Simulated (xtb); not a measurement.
# Run report: HfCl$_{4}$, energy and gradient calculation

HfCl$_{4}$, computed with GFN0-xTB (xtb 6.7.1).

The geometry comes from this level: GFN2-xTB.

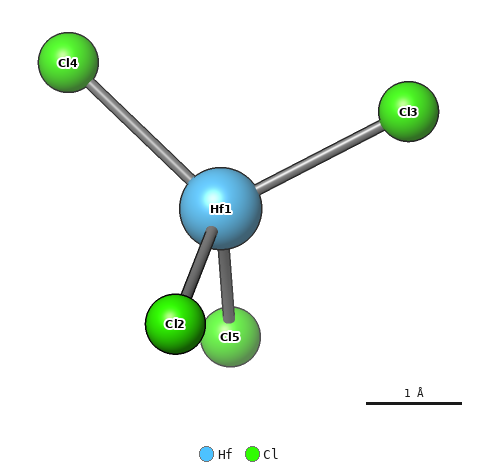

Fig. 1: The structure as given in the input (ball-and-stick view, seen at a tilt; atoms are numbered from 1 in the order of the input). Sticks mark near contacts. Bond lengths as drawn: Cl–Hf 2.24 Å.

**Key numbers**

| quantity | value |
| --- | --- |
| outcome | converged |
| electrons treated | 32 |
| total energy | −18.965360 hartree |
| dispersion energy | −0.001980 hartree |
| basis functions | 50 |
| largest force | 0.216 eV/Å |
| HOMO | −12.19 eV |
| LUMO | −7.58 eV |
| dipole moment | 0.03 D |
| hardware | 1 thread of Intel Xeon @ 2.50GHz (Skylake/Cascade Lake), 176 GiB of memory available, shared host |
| peak memory | 0.07 GiB |

**The input (start.xyz)**
```
5
start
Hf     0.00026000     0.00088000    -0.00112000
Cl     0.00958000    -0.01586000     2.24256000
Cl     2.11361000     0.00843000    -0.75566000
Cl    -1.06603000     1.83545000    -0.73084000
Cl    -1.05741000    -1.82890000    -0.75494000
```

Run as:
```bash
xtb start.xyz -c 0 --json --gfn0 --grad > start.out
```

**What the program printed**
```
* xtb version 6.7.1
   ID    Z sym.   atoms
    1   72 Hf     1
    2   17 Cl     2-5

           -------------------------------------------------
          |                Calculation Setup                |
           -------------------------------------------------

          program call               : xtb start.xyz -c 0 --json --gfn0 --grad
          coordinate file            : start.xyz
          omp threads                :                     1

########################################################################
[WARNING] Please study the warnings concerning your input carefully
-1- prog_main_parseArguments: The use of '--gfn0' is discouraged, please use '--gfn 0' next time
########################################################################

           -------------------------------------------------
          |                 G F N 0 - x T B                 |
           -------------------------------------------------

      * Hamiltonian:
        H0-scaling (s, p, d)           2.000000    2.486800    2.270000
        zeta-weighting                 1.000000
      * Dispersion:
        s8                             2.850000
        a1                             0.800000
        a2                             4.600000
        s9                             0.000000
      * Repulsion:
        kExp                           1.500000
        rExp                           1.000000
      * Coulomb:
        alpha                          0.000000
        third order                    atomic
        anisotropic                    false
      * Polar bond correction:
        rad-shift                      0.053700
        strength                      -0.012900
        en-exp                         3.484700
        en-scale                       0.509700

          ...................................................
          :                      SETUP                      :
          :.................................................:
          :  # basis functions                  50          :
          :  # atomic orbitals                  45          :
          :  # shells                           15          :
          :  # electrons                        32          :
          :  electronic temp.          300.0000000     K    :
          :  accuracy                    1.0000000          :
          :  -> integral cutoff          0.2500000E+02      :
          :  -> integral neglect         0.1000000E-07      :
          ...................................................
  Checking positiv definite overlap ...  done.

         #    Occupation            Energy/Eh            Energy/eV
      -------------------------------------------------------------
         1        2.0000           -1.0040619             -27.3219
       ...           ...                  ...                  ...
        10        2.0000           -0.4531286             -12.3303
        11        2.0000           -0.4492071             -12.2235
        12        2.0000           -0.4491929             -12.2232
        13        2.0000           -0.4491820             -12.2229
        14        2.0000           -0.4478448             -12.1865
        15        2.0000           -0.4478345             -12.1862
        16        2.0000           -0.4478288             -12.1860 (HOMO)
        17                         -0.2784015              -7.5757 (LUMO)
        18                         -0.2783829              -7.5752
        19                         -0.2330192              -6.3408
        20                         -0.2329233              -6.3382
        21                         -0.2328879              -6.3372
       ...                                ...                  ...
        45                          0.6775870              18.4381
      -------------------------------------------------------------
                  HL-Gap            0.1694273 Eh            4.6104 eV
             Fermi-level            0.0000000 Eh            0.0000 eV

 EHT (total)                   0 d,  0 h,  0 min,  0.008 sec
 EHT setup                      ...        0 min,  0.000 sec (  1.447%)
 Coordination number            ...        0 min,  0.000 sec (  0.411%)
 EEQ model density              ...        0 min,  0.000 sec (  0.423%)
 D4 Dispersion                  ...        0 min,  0.000 sec (  1.786%)
 Integral evaluation            ...        0 min,  0.002 sec ( 31.884%)
 Cholesky factorization         ...        0 min,  0.000 sec (  1.397%)
 Zeroth order Hamiltonian       ...        0 min,  0.001 sec ( 10.153%)
 Gradient calculation           ...        0 min,  0.004 sec ( 49.603%)

         :::::::::::::::::::::::::::::::::::::::::::::::::::::
         ::                     SUMMARY                     ::
         :::::::::::::::::::::::::::::::::::::::::::::::::::::
         :: total energy             -18.965360003164 Eh    ::
         :: gradient norm              0.008319858829 Eh/a0 ::
         :: HOMO-LUMO gap              4.610352780834 eV    ::
         ::.................................................::
         :: H0 energy                -18.839116491982 Eh    ::
         :: repulsion energy           0.033077547116 Eh    ::
         :: electrostat energy        -0.157340739668 Eh    ::
         :: -> Gsolv                   0.000000000000 Eh    ::
         ::    -> Gsasa                0.000000000000 Eh    ::
         ::    -> Gshift               0.000000000000 Eh    ::
         :: dispersion energy         -0.001980318630 Eh    ::
         :: short-range corr.          0.000000000000 Eh    ::
         :: add. restraining           0.000000000000 Eh    ::
         :: total charge              -0.000000000000 e     ::
         :::::::::::::::::::::::::::::::::::::::::::::::::::::

           -------------------------------------------------
          |                Property Printout                |
           -------------------------------------------------

    * Orbital Energies and Occupations

         #    Occupation            Energy/Eh            Energy/eV
      -------------------------------------------------------------
         1        2.0000           -1.0040619             -27.3219
       ...           ...                  ...                  ...
         4        2.0000           -0.9898296             -26.9346
         5        2.0000           -0.4800009             -13.0615
         6        2.0000           -0.4562171             -12.4143
         7        2.0000           -0.4562116             -12.4142
         8        2.0000           -0.4562074             -12.4140
         9        2.0000           -0.4531351             -12.3304
        10        2.0000           -0.4531286             -12.3303
        11        2.0000           -0.4492071             -12.2235
        12        2.0000           -0.4491929             -12.2232
        13        2.0000           -0.4491820             -12.2229
        14        2.0000           -0.4478448             -12.1865
        15        2.0000           -0.4478345             -12.1862
        16        2.0000           -0.4478288             -12.1860 (HOMO)
        17                         -0.2784015              -7.5757 (LUMO)
        18                         -0.2783829              -7.5752
        19                         -0.2330192              -6.3408
        20                         -0.2329233              -6.3382
        21                         -0.2328879              -6.3372
        22                         -0.0658954              -1.7931
        23                         -0.0647743              -1.7626
        24                         -0.0647712              -1.7625
        25                         -0.0647704              -1.7625
        26                         -0.0638899              -1.7385
        27                         -0.0638876              -1.7385
       ...                                ...                  ...
        45                          0.6775870              18.4381
      -------------------------------------------------------------
                  HL-Gap            0.1694273 Eh            4.6104 eV
             Fermi-level            0.0000000 Eh            0.0000 eV

     #   Z          covCN         q      C6AA      α(0)
     1  72 Hf       2.925     1.002   225.088    30.168
     2  17 Cl       0.731    -0.251   104.849    15.650
     3  17 Cl       0.731    -0.251   104.852    15.650
     4  17 Cl       0.731    -0.251   104.853    15.650
     5  17 Cl       0.731    -0.251   104.850    15.650

 Mol. C6AA /au·bohr⁶  :       3096.442047
 Mol. C8AA /au·bohr⁸  :     225087.834166
 Mol. α(0) /au        :         92.768432

Wiberg/Mayer (AO) data.
largest (>0.10) Wiberg bond orders for each atom

 ---------------------------------------------------------------------------
     #   Z sym  total        # sym  WBO       # sym  WBO       # sym  WBO
 ---------------------------------------------------------------------------
     1  72 Hf   2.474 --     2 Cl   0.619     5 Cl   0.618     4 Cl   0.618
                             3 Cl   0.618
     2  17 Cl   0.664 --     1 Hf   0.619
     3  17 Cl   0.664 --     1 Hf   0.618
     4  17 Cl   0.664 --     1 Hf   0.618
     5  17 Cl   0.664 --     1 Hf   0.618
 ---------------------------------------------------------------------------

Topologies differ in total number of bonds
Writing topology from bond orders to xtbtopo.mol

 dipole moment from electron density (au)
     X       Y       Z
   0.0017   0.0062  -0.0077  total (Debye):    0.025

           -------------------------------------------------
          | TOTAL ENERGY              -18.965360003164 Eh   |
          | GRADIENT NORM               0.008319858829 Eh/α |
          | HOMO-LUMO GAP               4.610352780834 eV   |
           -------------------------------------------------

------------------------------------------------------------------------
------------------------------------------------------------------------
 total:
 *  cpu-time:     0 d,  0 h,  0 min,  0.028 sec
 * ratio c/w:     0.998 speedup
 SCF:
 *  cpu-time:     0 d,  0 h,  0 min,  0.008 sec
 * ratio c/w:     1.000 speedup
```

**Standard error**
```
normal termination of xtb
```

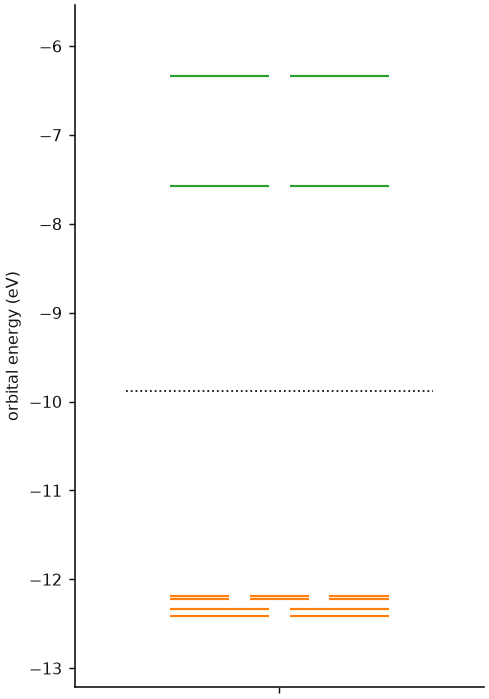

Fig. 2: Orbital energies near the frontier; the dotted line parts filled from empty levels, and levels within 0.02 eV of each other stand side by side. Highest filled −12.19 eV, lowest empty −7.58 eV, 4.61 eV apart.
